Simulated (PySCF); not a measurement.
```json
{"atom": "C", "x (Å)": "2.9820", "y (Å)": "0.7524", "z (Å)": "-0.6013"}
{"atom": "C", "x (Å)": "1.9751", "y (Å)": "0.0816", "z (Å)": "-0.0174"}
{"atom": "C", "x (Å)": "1.3323", "y (Å)": "-1.0275", "z (Å)": "0.5951"}
{"atom": "C", "x (Å)": "0.5261", "y (Å)": "-0.0510", "z (Å)": "0.3826"}
{"atom": "C", "x (Å)": "-0.7893", "y (Å)": "0.5443", "z (Å)": "0.2720"}
{"atom": "C", "x (Å)": "-1.9162", "y (Å)": "-0.4548", "z (Å)": "0.7886"}
{"atom": "C", "x (Å)": "-3.3313", "y (Å)": "-0.0335", "z (Å)": "0.3086"}
{"atom": "H", "x (Å)": "4.0174", "y (Å)": "0.4739", "z (Å)": "-0.5619"}
{"atom": "H", "x (Å)": "2.7313", "y (Å)": "1.6489", "z (Å)": "-1.2247"}
{"atom": "H", "x (Å)": "1.4444", "y (Å)": "-2.0015", "z (Å)": "0.9324"}
{"atom": "H", "x (Å)": "-0.8125", "y (Å)": "1.4763", "z (Å)": "0.8220"}
{"atom": "H", "x (Å)": "-1.0579", "y (Å)": "0.7323", "z (Å)": "-0.7430"}
{"atom": "H", "x (Å)": "-1.6100", "y (Å)": "-1.3400", "z (Å)": "0.3587"}
{"atom": "H", "x (Å)": "-1.9722", "y (Å)": "-0.7076", "z (Å)": "1.8367"}
{"atom": "H", "x (Å)": "-3.8362", "y (Å)": "0.6947", "z (Å)": "0.9685"}
{"atom": "H", "x (Å)": "-3.4168", "y (Å)": "0.3731", "z (Å)": "-0.7905"}
{"atom": "H", "x (Å)": "-4.0648", "y (Å)": "-0.9257", "z (Å)": "0.2552"}
```

Geometry: GFN2-xTB, MD frame at 250 fs, 400 K.

Method: PySCF, PBE0/pcSseg-1, SCF density, gas phase, non-relativistic.

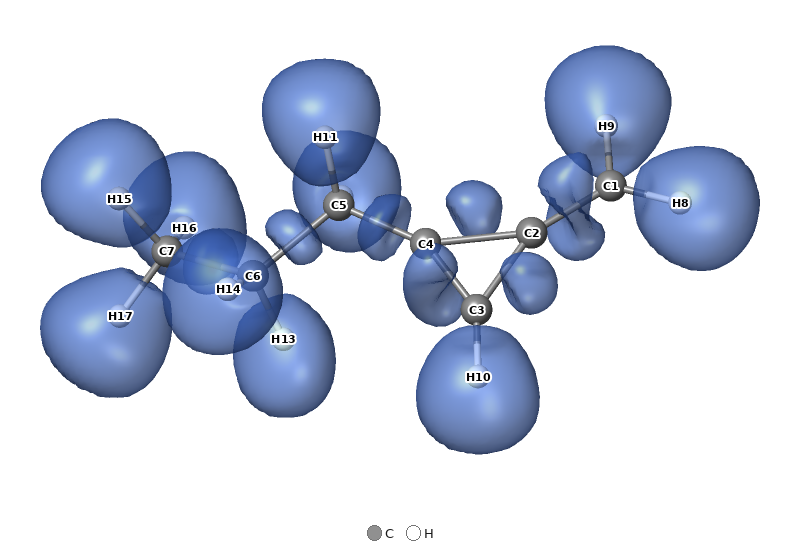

C7H10 (SMILES C=C1C=C1CCC). Isosurface of the electron localisation function at 0.8 (blue), seen at a tilt. Only the valence region is drawn (cores and ρ < 0.01 e/Å³ removed).

Where are the electrons localised?

The surface consists of seven regions between bonded C–C atoms (shared pairs) and ten regions around hydrogen nuclei.

Values along some short contacts:
C–C (1.28 Å): the ELF peaks at about 0.85 between the atoms: a short, multiple covalent bond. C–H (1.03 Å): the ELF climbs to about 1 towards the hydrogen, as it does in any bond to H; a covalent bond by its length.

Run time: the PBE0/pcSseg-1 NMR shielding run behind this (17 atoms in its input) took 20 s on one thread of Arm Neoverse V2, with a peak memory of 0.75 GiB. The host was shared, so the time is rough.
